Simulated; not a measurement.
Single-point calculation of ThMn2Si2

The run: single-point calculation of ThMn2Si2 (I4/mmm, 5 atoms in the cell). Method and program: DFT PBE, scalar-relativistic, plane waves, PAW, spin-polarised.

Figures and captions count atoms from 1; the log counts them from 0 in places.

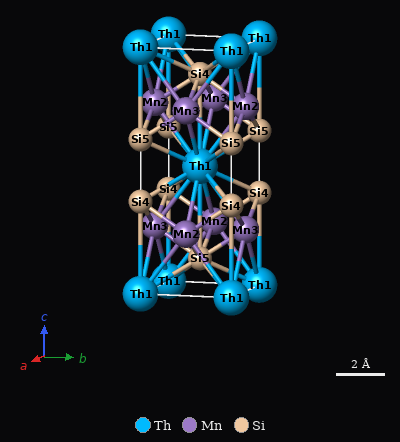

Figure 1. The input geometry (ball-and-stick view of the cell 2 times as large as that of the calculation, set on its symmetry axes, seen slightly off an axis; atoms are numbered from 1 in the order of the input).

Input:
```yaml
crystal:
  lattice:
    - [-2.0081252239, 2.0081252239, 5.258902195]
    - [2.0081252239, -2.0081252239, 5.258902195]
    - [2.0081252239, 2.0081252239, -5.258902195]
  atoms:
    - { symbol: Th, position: [0.0, 0.0, 0.0] }
    - { symbol: Mn, position: [0.75, 0.25, 0.5], spin: 3.5 }
    - { symbol: Mn, position: [0.25, 0.75, 0.5], spin: 3.5 }
    - { symbol: Si, position: [0.374, 0.374, 0.0] }
    - { symbol: Si, position: [0.626, 0.626, 0.0] }
basis:
  ecutwfc: 420
  ecutrho_ratio: 4
kpoints:
  mp_grid: { grid: [8, 8, 8] }
hamiltonian:
  xc: pbe
scf:
  occupations: { method: gaussian, width: 0.05 }
output:
  forces: true
  stress: true
  eigenvalues: true
  populations: true
magnetization:
  spin_polarized: true
```

Hardware: 8 threads of Arm Neoverse V1, 24 GiB of memory available, shared host.

Run as:
```bash
dft run input.yaml --threads 8 --pin off --max-ram 12288MiB --backend cpu --events-out ev --progress --plain --runs-dir out
```

What the program printed:
```
basis.fft_grid_basis auto: the FFT boxes are laid along the combinations [[1, 0, 1], [0, 1, 1], [0, 0, 1]] of the cell's own vectors, 4.016, 4.016 and 5.977 Å long. The dense box has 27×27×40 points. Along the cell's own vectors, as sized, it would have 40×40×40, 2.19 times as many. Of the 16 symmetry operations that the crystal satisfies within crystal.symmetry.tolerance (time reversal apart; of a slab, those that keep its plane) the dense box along the cell's own vectors carries 16, and the one as laid loses 12 of those. basis.fft_grid_basis: typed keeps the cell's own vectors: state it where this run's energies or levels are differenced outside the engine with another run's, or held beside a run that keeps those vectors.
Th: projections on atomic orbitals take those of the free atom [Xe 4f14 5d10] 5f0 6s2 6p6 6d2 7s2, of charge +0.00 (hamiltonian.pseudopotentials.projection_atoms); the dataset's partial waves leave at most 9.8e-5 of an orbital's norm unspanned inside its sphere
Engine: dft, aarch64-unknown-linux-gnu
Pseudopotentials: kind: paw
Pseudopotential: Th, paw, valence charge 12, recommended cutoff 420 eV (normal), Th.paw
Pseudopotential: Mn, paw, valence charge 15, recommended cutoff 420 eV (normal), Mn.paw
Pseudopotential: Si, paw, valence charge 4, recommended cutoff 420 eV (normal), Si.paw
Functional definition: PBE
  parameter kappa = 0.804
  parameter beta = 0.06672455060314922
  exchange = pbe_x(kappa = kappa, mu = beta*pi^2/3)
  correlation = pbe_c(beta = beta)
Crystal: 5 atoms, lattice volume = 84.828 Å³
Basis set: ecut = 420 eV, 1637 PW (Γ), FFT grids on a1+a3, a2+a3, a3, exchange–correlation on 54×54×80 points (8 copies of the dense FFT grid, shifted against one another)
Bands: 35, of which v1, the nominal top of the filled ones, is band 25 counted from 1 (24 counted from 0)
Symmetry: 16 space group operations
Space group: I4/mmm (ITA 139), of the structure as read, at distance tolerance 4.4e-5 Å
Magnetic group: BNS 139.531 (UNI 1191), of the structure as read, at distance tolerance 4.4e-5 Å
k-points: 59 of 512
Non-local potential: Th, projectors of the file, l = 0: 3, l = 1: 2, l = 2: 2, l = 3: 3
Non-local potential: Mn, projectors of the file, l = 0: 3, l = 1: 2, l = 2: 3, l = 3: 1
Non-local potential: Si, projectors of the file, l = 0: 2, l = 1: 2, l = 2: 2
PAW form: soft (Blöchl's): semilocal exchange-correlation on the pseudo side does not see the compensation charge
PAW one-centre angular grid: Th, 590 points (default); XC on 64 Gauss nodes
PAW one-centre angular grid: Mn, 590 points (default); XC on 64 Gauss nodes
PAW one-centre angular grid: Si, 110 points (default); XC on 64 Gauss nodes
Initial density: superposition of atomic densities (chi_scale 0.1, normalization cell)
Starting moments: Σ|m| = 7 μB on 2 of 5 sites
Initial wavefunctions: pseudopotential atomic-orbital guess
Functional: x = pbe(κ = 0.804, μ = 0.2195149727645171), c = pbe(β = 0.06672455060314922)
SCF iter   1: F=—  HF=-22306.757146 eV  |F-HF|=—  |Δ(HF+E_count)|=         —  Δρ=1.01e-1 (↑1.01e-1 ↓5.76e-2)  dr2=3.20e0  dr2_m=4.58e0  M=3.667 μB ∫|m|=4.294 μB  β_m=0.30  ethr=3.10e-3  ⟨swp⟩=5.9  Hψ=16614  notcnv=0
Mixer restart at iter 1: flushing history
preconditioner: auto → Kerker (q_TF=auto, 2.498 Å⁻¹)  [metal: Δε(μ)=0.005 eV  Ē_g=8.057 eV  σ=0.050 eV  W_gap=0.06  n_scr=24 (ndim 8)  ℏωp=22.8 eV  f_vac=0.000  D(μ)=3.94/eV (n_scr^D=32)]
spin=Collinear: Kerker preconditioning applied to the charge; magnetization (m = ρ↑ − ρ↓) channel mixes plain (no charge-response kernel on spin).
SCF iter   2: F=—  HF=-22305.091038 eV  |F-HF|=—  |Δ(HF+E_count)|=    1.67e0  Δρ=5.18e-2 (↑4.93e-2 ↓5.18e-2)  dr2=1.67e0  dr2_m=1.84e0  M=3.783 μB ∫|m|=4.433 μB  β_m=0.49  ethr=3.10e-3  ⟨swp⟩=2.3  Hψ=6863  notcnv=0  defer=449
SCF iter   3: F=—  HF=-22306.074084 eV  |F-HF|=—  |Δ(HF+E_count)|=   9.83e-1  Δρ=2.61e-2 (↑2.61e-2 ↓2.36e-2)  dr2=8.91e-1  dr2_m=4.19e-1  M=3.606 μB ∫|m|=4.243 μB  β_m=0.63  ethr=3.10e-3  ⟨swp⟩=3.5  Hψ=6708  notcnv=0  defer=450
SCF iter   4: F=—  HF=-22306.010325 eV  |F-HF|=—  |Δ(HF+E_count)|=   6.38e-2  Δρ=6.25e-3 (↑6.25e-3 ↓4.49e-3)  dr2=3.08e-1  dr2_m=2.11e-3  M=3.529 μB ∫|m|=4.107 μB  β_m=0.73  ethr=1.78e-3  ⟨swp⟩=3.3  Hψ=7128  notcnv=0  defer=444
SCF iter   5: F=—  HF=-22305.917949 eV  |F-HF|=—  |Δ(HF+E_count)|=   9.24e-2  Δρ=9.82e-3 (↑3.97e-3 ↓9.82e-3)  dr2=1.67e-1  dr2_m=7.65e-3  M=3.602 μB ∫|m|=4.138 μB  β_m=0.87  ethr=6.16e-4  ⟨swp⟩=3.6  Hψ=6970  notcnv=0  defer=423
SCF iter   6: F=—  HF=-22305.986844 eV  |F-HF|=—  |Δ(HF+E_count)|=         —  Δρ=1.71e-3 (↑6.88e-4 ↓1.71e-3)  dr2=2.18e-3  dr2_m=7.72e-4  M=3.654 μB ∫|m|=4.214 μB  β_m=0.87  ethr=3.33e-4  ⟨swp⟩=2.9  Hψ=6574  notcnv=0  defer=420
Mixer restart at iter 6: flushing history
SCF iter   7: F=—  HF=-22305.993307 eV  |F-HF|=—  |Δ(HF+E_count)|=   6.46e-3  Δρ=1.28e-3 (↑1.28e-3 ↓5.32e-4)  dr2=9.41e-4  dr2_m=4.58e-4  M=3.668 μB ∫|m|=4.234 μB  β_m=0.93  ethr=4.36e-6  ⟨swp⟩=2.0  Hψ=7626  notcnv=0  defer=420
SCF iter   8: F=—  HF=-22305.993411 eV  |F-HF|=—  |Δ(HF+E_count)|=   1.04e-4  Δρ=1.10e-3 (↑1.10e-3 ↓9.57e-4)  dr2=3.76e-3  dr2_m=6.45e-6  M=3.664 μB ∫|m|=4.235 μB  β_m=0.75  ethr=1.88e-6  ⟨swp⟩=2.0  Hψ=7811  notcnv=0  defer=420
SCF iter   9: F=—  HF=-22305.993110 eV  |F-HF|=—  |Δ(HF+E_count)|=   3.01e-4  Δρ=1.12e-4 (↑1.12e-4 ↓6.60e-5)  dr2=3.40e-5  dr2_m=3.67e-6  M=3.668 μB ∫|m|=4.243 μB  β_m=0.82  ethr=1.88e-6  ⟨swp⟩=2.0  Hψ=7548  notcnv=0  defer=420
SCF iter  10: F=—  HF=-22305.993166 eV  |F-HF|=—  |Δ(HF+E_count)|=   5.62e-5  Δρ=8.59e-5 (↑8.59e-5 ↓7.40e-5)  dr2=1.82e-5  dr2_m=6.06e-8  M=3.667 μB ∫|m|=4.241 μB  β_m=0.91  ethr=6.81e-8  ⟨swp⟩=1.8  Hψ=5345  notcnv=0  defer=415
SCF iter  11: F=—  HF=-22305.993173 eV  |F-HF|=—  |Δ(HF+E_count)|=   7.45e-6  Δρ=2.75e-5 (↑2.75e-5 ↓2.41e-5)  dr2=2.13e-6  dr2_m=6.24e-9  M=3.667 μB ∫|m|=4.241 μB  β_m=0.82  ethr=3.65e-8  ⟨swp⟩=2.0  Hψ=5194  notcnv=0  defer=415
SCF iter  12: F=—  HF=-22305.993174 eV  |F-HF|=—  |Δ(HF+E_count)|=   1.20e-6  Δρ=6.95e-6 (↑6.95e-6 ↓5.96e-6)  dr2=1.62e-7  dr2_m=8.85e-10  M=3.667 μB ∫|m|=4.241 μB  β_m=0.91  ethr=4.25e-9  ⟨swp⟩=2.0  Hψ=5231  notcnv=0  defer=415
SCF iter  13: F=—  HF=-22305.993175 eV  |F-HF|=—  |Δ(HF+E_count)|=   1.14e-7  Δρ=2.09e-6 (↑2.09e-6 ↓1.56e-6)  dr2=1.40e-8  dr2_m=1.39e-10  M=3.667 μB ∫|m|=4.241 μB  β_m=0.96  ethr=3.24e-10  ⟨swp⟩=2.0  Hψ=5378  notcnv=0  defer=415
SCF iter  14: F=-22305.993175 eV  HF=-22305.993175 eV  |F-HF|=4.37e-11  |Δ(HF+E_count)|=   4.57e-9  Δρ=1.58e-7 (↑1.58e-7 ↓1.09e-7)  dr2=5.24e-11  dr2_m=2.68e-12  M=3.667 μB ∫|m|=4.241 μB  ethr=2.80e-11  ⟨swp⟩=9.4  Hψ=16904  notcnv=0
SCF 1 converged in 14 iterations: F = -22305.993175 eV  dr2 = 5.24e-11
  greatest PAW one-centre occupation: 1.000 electrons in one spin orbital (limit 2), on the Mn atom at site 2 (counted from 0), in its partial waves of l = 1
```

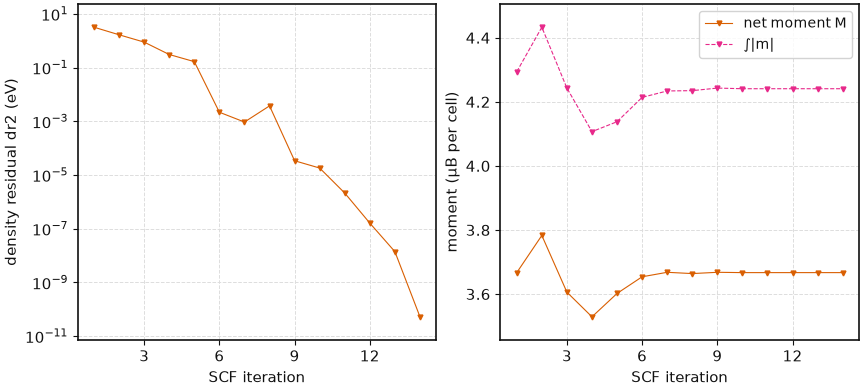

Figure 2. Convergence of the self-consistent field: density residual dr2 and magnetic moment against the SCF iteration. The residual comes down, with one marked jump up, by a factor of about 4, at step 8. The net moment starts and ends at 3.7 μB per cell.

```
SCF converged after 14 iterations
Magnetization: 3.6665 μB (26.8333 up, 23.1667 down)
Absolute magnetization: 4.2488 μB (∫|ρ↑−ρ↓|, with the PAW one-centre terms)
Spin contamination: 0.1854 ħ² per cell (⟨S²⟩ above its minimum at these occupations)
Per-site moments (μB) at R_I (Å): [(-0.023691076205357365, 1.2927386572894266), (1.820803706324736, 0.9877221631845978), (1.8208037063247358, 0.9877221631845978), (-0.06229296055477779, 0.9877221631845978), (-0.06229296055477792, 0.9877221631845978)]
Free energy (F): -22305.993175 eV
Harris-Foulkes:  -22305.993175 eV  (|F-HF|=4.37e-11)
Internal energy: -22305.990272 eV  (E = F + TS)
E sigma→0 (E₀):  -22305.991724 eV
Entropy (-TS):   -0.002902 eV (-0.580 meV/atom)
Fermi energy:    14.352114 eV
--- Per-component energies (eV) ---
  E_band       = -433.205351
  E_kinetic    = 921.819755
  E_local      = -5385.559279  (includes V_loc(G=0)·N_el)
  E_nonlocal   = 689.699772
  E_hartree    = 2277.577210
  E_xc         = -730.500551
  E_vxc        = -567.238982  (∫ρ·V_xc dr)
  E_paw        = -15672.755799  (= ΣΔE_a)
  E_vpaw       = -647.080504  (= ΣTr[D̂ρ^β])
  E_aug_tail   = -0.000007  (compensation charges beyond the density's cutoff)
  E_ewald      = -4406.271375
  E_smearing   = -0.002902  (= −TS)
  E_closure    = 0.000000  (closes the sum)
  Σ components = -22305.993175   (vs F -22305.993175, Δ=0.00e0)
--- Forces (eV/Å), atoms counted from 1 ---
  atom   1  Th    -0.00000000     0.00000000    -0.00000000
  atom   2  Mn     0.00000000    -0.00000000     0.00000000
  atom   3  Mn     0.00000000    -0.00000000     0.00000000
  atom   4  Si    -0.00000000     0.00000000     0.20448208
  atom   5  Si    -0.00000000     0.00000000    -0.20448208
  max |Σ_I F_I| component: 2.78e-17 eV/Å
--- Stress (GPa, compression-positive) ---
       -3.451213      -0.000000       0.000000
       -0.000000      -3.451213       0.000000
        0.000000      -0.000000      -3.057108
  P = ⅓ Tr σ = -3.3198 GPa (-33.198 kbar)
--- Band table (eV; the first three rows and the last of 118) ---
  k-point 0 ↑: bands = ["-65.6042", "-65.5859", "-34.4328", "-34.4328", "-34.3412", "-34.3412", "-34.2824", "-34.2612", "-24.8864", "-2.8975", "-2.7231", "-2.7231", "4.0372", "7.5888", "8.7507", "11.2120", "11.2120", "11.7722", "11.9231", "12.4148", "12.4148", "12.8663", "13.0058", "13.0916", "13.4745", "13.4745", "13.5117", "14.7803", "15.3035", "15.3035", "16.4382", "16.7457", "16.9544", "17.2278", "17.2278"]
  k-point 1 ↑: bands = ["-65.6028", "-65.5872", "-34.4346", "-34.4182", "-34.3565", "-34.3399", "-34.2808", "-34.2627", "-24.8807", "-2.8732", "-2.8370", "-2.7966", "4.4349", "7.5116", "9.0818", "10.7280", "11.3274", "11.5753", "11.7125", "11.9011", "12.7849", "12.9989", "13.0239", "13.1260", "13.4355", "13.4588", "13.4941", "14.5730", "14.9141", "15.5827", "16.6660", "16.7424", "17.0061", "17.1339", "17.1777"]
  k-point 2 ↑: bands = ["-65.5996", "-65.5904", "-34.4389", "-34.3933", "-34.3826", "-34.3367", "-34.2769", "-34.2663", "-24.8669", "-3.0456", "-2.9685", "-2.8175", "5.2642", "7.4245", "9.2874", "10.4199", "10.4963", "11.6611", "11.7653", "12.0681", "12.6267", "12.6631", "12.8912", "12.9935", "13.2643", "13.5347", "13.7602", "14.4122", "15.0461", "16.1935", "16.5798", "16.8504", "16.9238", "17.0031", "17.0068"]
  k-point 58 ↓: bands = ["-63.5676", "-63.5477", "-32.4335", "-32.4335", "-32.3321", "-32.3321", "-32.3041", "-32.2802", "-24.8950", "-3.0306", "-2.7236", "-2.7236", "5.1147", "5.9307", "10.7124", "11.8371", "11.8371", "12.1860", "12.4496", "12.6564", "12.7868", "12.7868", "13.7012", "15.4428", "15.4428", "15.8024", "15.9804", "15.9934", "16.2694", "16.3590", "16.3590", "16.5283", "16.8714", "17.2317", "17.8553"]
--- Löwdin populations: 5 sites ---
  site symbol       q [e]    m [muB]
     0     Th     12.0026    -0.0625
     1     Mn     14.4962     1.9996
     2     Mn     14.4962     1.9996
     3     Si      4.2776    -0.1382
     4     Si      4.2776    -0.1382
  spilling = 0.008996 (of n_electrons = 50.000000)
```

File populations.tsv:
```
# site	symbol	l	j	q_up	q_dn
# orbitals = lowdin
# n_electrons = 50.000000
# spilling = 0.008996
# projection_atom_Th: [Xe 4f14 5d10] 5f0 6s2 6p6 6d2 7s2
0	Th	0_6S	-	0.965075	0.965250
0	Th	0_7S	-	0.277630	0.293714
0	Th	1_6P	-	2.979217	2.978723
0	Th	2_6D	-	1.474265	1.515920
0	Th	3_5F	-	0.273856	0.278908
1	Mn	0_3S	-	0.998236	0.998385
1	Mn	0_4S	-	0.256663	0.233724
1	Mn	1_3P	-	2.995845	2.995555
1	Mn	2_3D	-	3.997169	2.020642
2	Mn	0_3S	-	0.998236	0.998385
2	Mn	0_4S	-	0.256663	0.233724
2	Mn	1_3P	-	2.995845	2.995555
2	Mn	2_3D	-	3.997169	2.020642
3	Si	0_3S	-	0.633627	0.643734
3	Si	1_3P	-	1.436063	1.564180
4	Si	0_3S	-	0.633627	0.643734
4	Si	1_3P	-	1.436063	1.564180
```

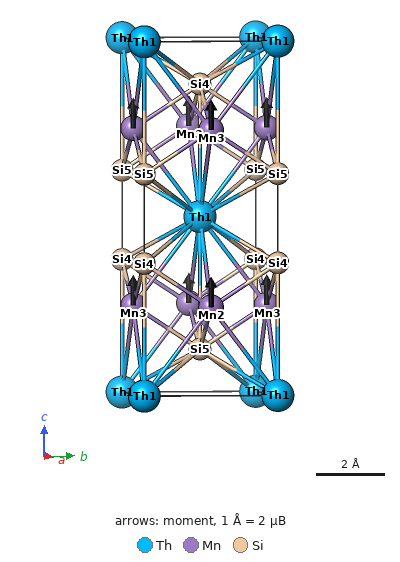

Figure 3. Magnetic moments of the sites as black arrows (ball-and-stick view of the cell 2 times as large as that of the calculation, set on its symmetry axes, seen at an oblique angle; atoms are numbered from 1 in the order of the input); small moments hardly show. The run is collinear, so the axis drawn is arbitrary. Site moments: Mn2, Mn3 (1.82 μB); Si4, Si5 (−0.06 μB). They are counted near the atoms and needn't add up to the moment of the cell.

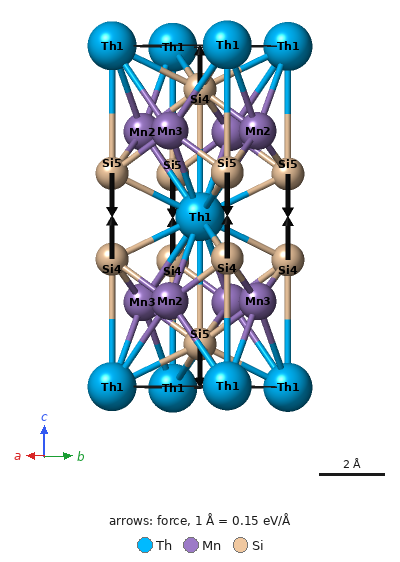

Figure 4. Forces on the atoms as black arrows (ball-and-stick view of the cell 2 times as large as that of the calculation, set on its symmetry axes, seen at an oblique angle; atoms are numbered from 1 in the order of the input). The largest act on Si4, Si5 (0.20 eV/Å). The geometry is not a stationary point of this energy.

Summary:

| quantity | value |
| --- | --- |
| outcome | converged |
| space group (tolerance 0.01 Å) | I4/mmm (139) |
| electrons treated | 50 |
| free energy | −22305.9932 eV |
| Fermi energy | 14.352 eV |
| gap on the k-point mesh | none (metallic) |
| net moment of the cell | 3.67 μB |
| integrated absolute moment | 4.25 μB |
| pressure | −3.32 GPa |
| largest force (length of the vector) | 0.204 eV/Å |
| wall time | 6.6 s (CPU time 47 s) |
| peak memory | 0.7 GiB |

Notes:

Spin–orbit coupling is left out, which matters for Th.
